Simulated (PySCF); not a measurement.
```yaml
atoms:
  - { symbol: N, position_ang: [3.6010, 1.1374, -1.2052] }
  - { symbol: C, position_ang: [2.8364, 0.5465, -0.5920] }
  - { symbol: C, position_ang: [1.8544, -0.1771, 0.1625] }
  - { symbol: C, position_ang: [0.8350, 0.7931, 0.8134] }
  - { symbol: Si, position_ang: [-0.4919, 0.2937, -0.4688] }
  - { symbol: C, position_ang: [-2.1170, -0.4251, 0.2545] }
  - { symbol: N, position_ang: [-3.2794, 0.0060, -0.2785] }
  - { symbol: O, position_ang: [-2.0864, -1.2360, 1.1589] }
  - { symbol: C, position_ang: [0.9088, -0.9711, -0.7749] }
  - { symbol: H, position_ang: [2.3765, -0.8085, 0.8863] }
  - { symbol: H, position_ang: [0.6079, 0.4987, 1.8357] }
  - { symbol: H, position_ang: [1.1703, 1.8277, 0.8282] }
  - { symbol: H, position_ang: [-0.7689, 1.2535, -1.5452] }
  - { symbol: H, position_ang: [-4.1518, -0.3549, 0.0793] }
  - { symbol: H, position_ang: [-3.3061, 0.6731, -1.0270] }
  - { symbol: H, position_ang: [1.2934, -1.0778, -1.7865] }
  - { symbol: H, position_ang: [0.7108, -1.9670, -0.3842] }
```

Geometry: GFN2-xTB.

The calculation used PBE0/pcSseg-1, SCF density, gas phase, non-relativistic in PySCF 2.14.0.

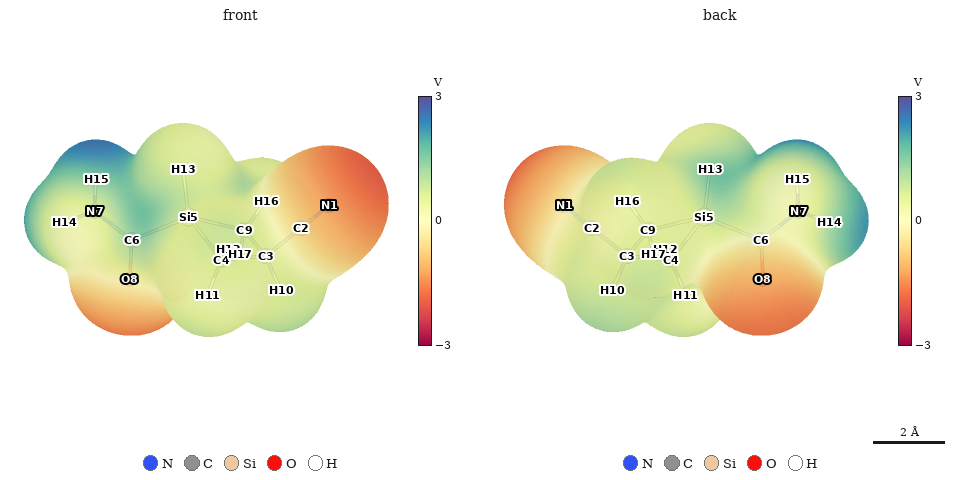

C₅H₈N₂OSi. The molecular electrostatic potential painted on the density surface at 0.002 e/bohr³, seen from the front and from behind; the colour scale runs from red (negative) to blue (positive).

Q: Describe the electrostatic potential map.

A: The most negative region (about −1.9 V) lies over N1, the most positive (about +2.5 V) over H15. N1 is a likely acceptor of a hydrogen bond.

Run time: the PBE0/pcSseg-1 NMR shielding run behind this (17 atoms in its input) took 80 s of wall time on one thread of Arm Neoverse N1, with a peak memory of 0.87 GiB. The host was shared with other jobs.
